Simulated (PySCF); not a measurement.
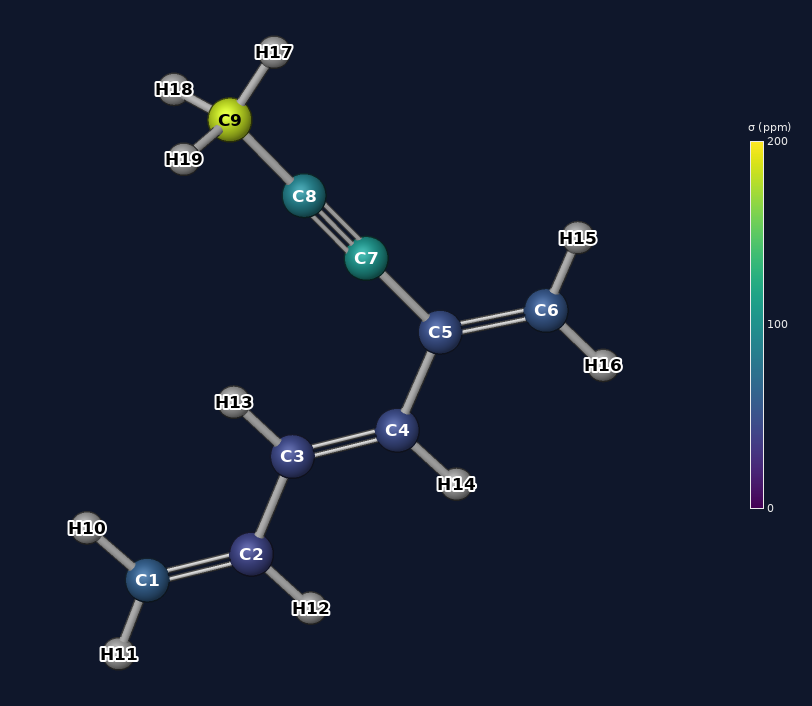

Atoms are coloured by their isotropic NMR shieldings (C only, the others grey). The computed structure is the end point of a GFN2-xTB optimisation. No frequency run is at hand to confirm it as a minimum. Level of theory: GIAO PBE0/pcSseg-1 NMR shielding, non-relativistic, gas phase (PySCF 2.14.0).

Give the isotropic NMR shieldings of the C atoms atom by atom.

```
atom  σ (ppm)
  C1     60.5
  C2     41.6
  C3     44.3
  C4     46.3
  C5     49.5
  C6     55.2
  C7    103.5
  C8     88.5
  C9    181.3
```

The PBE0/pcSseg-1 NMR shielding run behind this (19 atoms in its input) took 64 s on one thread of Arm Neoverse N1, with a peak memory of 0.95 GiB. The host was shared with other jobs, which can slow a run.
